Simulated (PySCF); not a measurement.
# One shape, several levels: triplet C2H3Cl

Aim: a comparison of 6 runs (UHF/STO-3G, UHF/3-21G, U-revPBE/def2-SVPD, UB2PLYP/def2-SVPD, UCAM-B3LYP/def2-SVPD, UM06-2X/def2-SVPD) of triplet C2H3Cl. The job is set up through a Python script.

Program for the calculation: PySCF 2.14.0.

1 further run of the same task is left out (set aside as unsound or not needed).

### 1 The system as given

C2H3Cl: 6 atoms, total charge 0, spin state triplet. SMILES of the parent species: `C=CCl`. The shape is that of a PBE0-D4/def2-TZVP optimisation. That shape belongs to the parent species and isn't relaxed for this state.

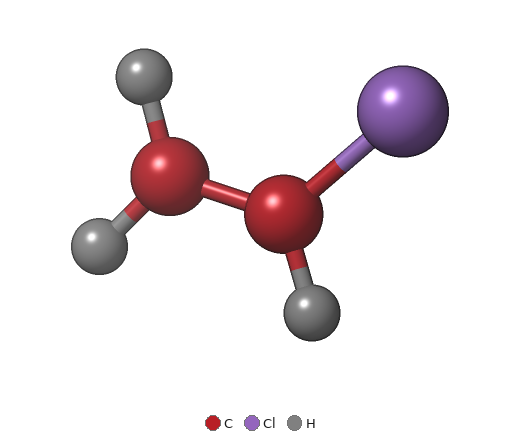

Viewed from a chosen angle; carbon red, chlorine purple, hydrogen grey.

### 2 The energy at UHF/STO-3G (run 1)

The input, calc.py:

```python
from pyscf import gto, scf

mol = gto.M(
    atom=[
    ('C', (-0.461860, 0.202020, -0.539180)),
    ('C', (0.378470, -0.011560, 0.455830)),
    ('Cl', (0.897380, -1.579540, 0.939640)),
    ('H', (-0.883050, -0.607730, -1.121290)),
    ('H', (-0.744690, 1.217510, -0.788270)),
    ('H', (0.813760, 0.779300, 1.053260)),
],
    basis='sto-3g',
    charge=0,
    spin=2,
    max_memory=1860,
    verbose=4,
)

myscf = scf.UHF(mol)
myscf.conv_tol = 1e-10
myscf.kernel()
if not myscf.converged:
    myscf = myscf.newton().run(myscf.mo_coeff, myscf.mo_occ)

energy = myscf.e_tot
print('E(%s) = %.9f' % ('HF', energy))
```

On the command line:

```bash
$ OMP_NUM_THREADS=1 python calc.py
```

Standard output:

```text
PySCF version 2.14.0

[... 41 lines left out ...]
WARN: HOMO 0.181130190751297 >= LUMO -0.209818949307458
[... 46 lines left out ...]
converged SCF energy = -530.943114615523  <S^2> = 2.0241941  2S+1 = 3.0160863
E(HF) = -530.943114616
```

Run time: 0.68 s. Hardware: 1 thread of Arm Neoverse V1, shared host; peak memory 0.099 GiB.

### 3 A single-point energy at UHF/3-21G (run 2)

The input, calc.py:

```python
from pyscf import gto, scf

molecule = gto.M(
    atom='''
C   -0.461860   0.202020  -0.539180
C    0.378470  -0.011560   0.455830
Cl   0.897380  -1.579540   0.939640
H   -0.883050  -0.607730  -1.121290
H   -0.744690   1.217510  -0.788270
H    0.813760   0.779300   1.053260
''',
    verbose=4,
    max_memory=1860,
    spin=2,
    basis='3-21g',
)

mf = scf.UHF(molecule)
mf.conv_tol = 1e-10
mf.kernel()
if not mf.converged:
    mf = mf.newton().run(mf.mo_coeff, mf.mo_occ)

e_final = mf.e_tot
print('Final energy', e_final)
```

On the command line:

```bash
$ OMP_NUM_THREADS=1 python calc.py
```

Standard output:

```text
PySCF version 2.14.0

[... 41 lines left out ...]
WARN: HOMO 0.0783211010807019 >= LUMO -0.255134670280107
[... 54 lines left out ...]
converged SCF energy = -534.180773006436  <S^2> = 2.0228716  2S+1 = 3.0152092
Final energy -534.1807730064364
```

It took 0.72 s on 1 thread of Arm Neoverse V1, shared host; peak memory 0.1 GiB.

Runs 3 to 5 aren't shown in full; the table further down has their settings and results.

### 4 The energy at UM06-2X/def2-SVPD (run 6)

The input, calc.py:

```python
from pyscf import gto, dft

molecule = gto.M(
    atom=[
    ('C', (-0.461860, 0.202020, -0.539180)),
    ('C', (0.378470, -0.011560, 0.455830)),
    ('Cl', (0.897380, -1.579540, 0.939640)),
    ('H', (-0.883050, -0.607730, -1.121290)),
    ('H', (-0.744690, 1.217510, -0.788270)),
    ('H', (0.813760, 0.779300, 1.053260)),
],
    charge=0,
    spin=2,
    verbose=4,
    basis='def2-svpd',
    max_memory=1860,
)

mf = dft.UKS(molecule, xc='m06-2x')
mf.grids.level = 5
mf.conv_tol = 1e-10
mf.kernel()
if not mf.converged:
    mf = mf.newton().run(mf.mo_coeff, mf.mo_occ)

energy = mf.e_tot
print('Final energy', energy)
```

On the command line:

```bash
$ OMP_NUM_THREADS=1 python calc.py
```

Standard output:

```text
PySCF version 2.14.0

[... 56 lines left out ...]
WARN: HOMO -0.0376746532894479 >= LUMO -0.293701372981939
[... 50 lines left out ...]
converged SCF energy = -537.776515989295  <S^2> = 2.010349  2S+1 = 3.0068914
Final energy -537.7765159892953
```

Wall time 65 s (1 thread of Arm Neoverse V1, shared host); peak memory 0.51 GiB.

### 5 Overview of the runs

```csv
run,level,integration grid,frozen core orbitals,energy (Eh),dipole moment (D),HOMO energy (eV),LUMO energy (eV),wall time
1,UHF/STO-3G,–,–,-530.943115,1.94,-5.90,3.99,0.68 s
2,UHF/3-21G,–,–,-534.180773,1.91,-7.10,0.86,0.72 s
3,U-revPBE/def2-SVPD,5,–,-537.735901,0.84,-2.31,–,26 s
4,UB2PLYP/def2-SVPD,5,7,-537.603796,1.28,-4.82,-2.73,29 s
5,UCAM-B3LYP/def2-SVPD,5,–,-537.804809,1.06,-4.95,-3.34,35 s
6,UM06-2X/def2-SVPD,5,–,-537.776516,1.19,-4.62,-3.43,65 s
```

### 6 Outcome

| quantity | value |
| --- | --- |
| run 6: total energy | -537.77652 Eh |
| run 6: dipole moment | 1.19 D |
| run 6: HOMO energy (highest over α and β) | -4.62 eV |
| run 6: LUMO energy (lowest over α and β) | -3.43 eV |
| run 6: ⟨S²⟩ | 2.010 |

The dipole moment (its size) runs from 0.84 D (U-revPBE/def2-SVPD) to 1.94 D (UHF/STO-3G). The two ends differ in method and basis. Totals of different functionals can't be ranked against each other. In run 1 the basis is minimal, so the values are rough. All runs together took 2.6 min, the longest 65 s.
